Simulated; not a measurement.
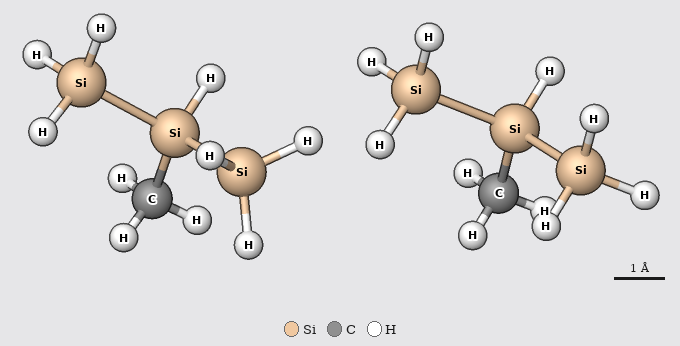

Two geometries of CH₁₀Si₃, drawn at one scale. One is the start of a relaxation, the other its converged end. The picture is a ball-and-stick view, seen from a free direction.

Method: RKS PBE0-D4/def2-TZVP. (force threshold 0.005 eV/Å; at most 200 steps)

**Which geometry has the lower energy?**

The right one is the relaxed one. It is one of the separated products of a reaction. The largest move after the best rigid fit is that of an H atom, 1.22 Å. By element the largest moves are H 1.22 Å, Si 0.18 Å, C 0.17 Å. Among the contacts that change: H–Si 1.504 → 1.493 Å, C–Si 1.875 → 1.883 Å, Si–Si 2.348 → 2.340 Å. Among the angles between lasting bonds that change: Si–Si–H 105.0° → 108.0°, Si–Si–C 113.2° → 111.1°. Among other motions, groups turn about Si–Si by about 55°. Over 22 accepted moves (26 points after the start) the energy falls by 4.87 kJ/mol. The largest force component goes from 0.32 to 0.002 eV/Å. The line search rejected the trial steps at points 4, 8, 9, 15 of the run, counted from 0. The run took about 50 s of wall time on a shared GPU.

Hardware: one NVIDIA H100 GPU, with 4 threads of AMD EPYC 7R13. The host and GPU were shared with other jobs. The program was a development build.
